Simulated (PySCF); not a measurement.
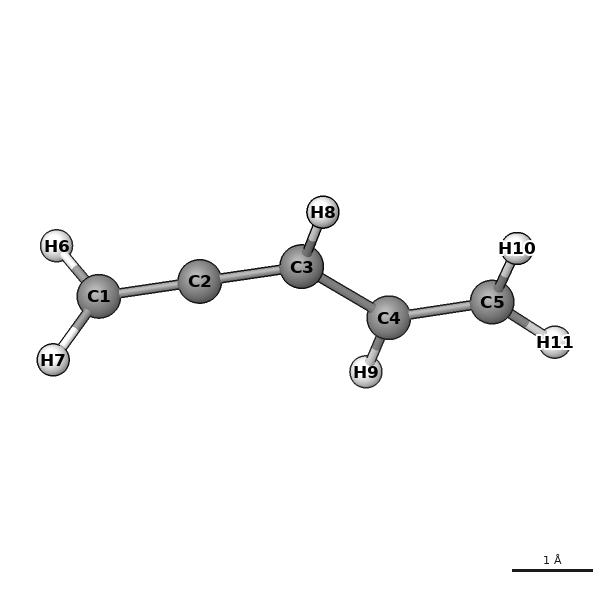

Numbered structure. The geometry was computed by an optimisation with PBE0-D3(BJ)/def2-SVP. No frequency run is at hand to confirm it as a minimum.

How are the neighbours of atom 5 arranged?

Answer. C5 has 3 neighbours (C4 at 1.34, H10 at 1.09, H11 at 1.09 Å); the arrangement is trigonal planar.

Describe the coordination of atom 3.

Answer. C3 has 3 neighbours (C2 at 1.32, C4 at 1.46, H8 at 1.10 Å); the arrangement is trigonal planar.

What is the geometry at C4?

Answer. C4 has 3 neighbours (C3 at 1.46, C5 at 1.34, H9 at 1.10 Å); the arrangement is trigonal planar.

Describe the coordination of atom 1.

Answer. C1 has 3 neighbours (C2 at 1.31, H6 at 1.10, H7 at 1.10 Å); the arrangement is trigonal planar.

What is the dihedral angle C2–C3–C4–C5?

Answer. 180° in size, that is anti.

The PBE0-D3(BJ)/def2-SVP geometry optimisation behind this (11 atoms in its input) took 25 s of wall time on one thread of Intel Xeon Platinum 8488C, with a peak memory of 0.41 GiB. The host was shared, so the time is rough.
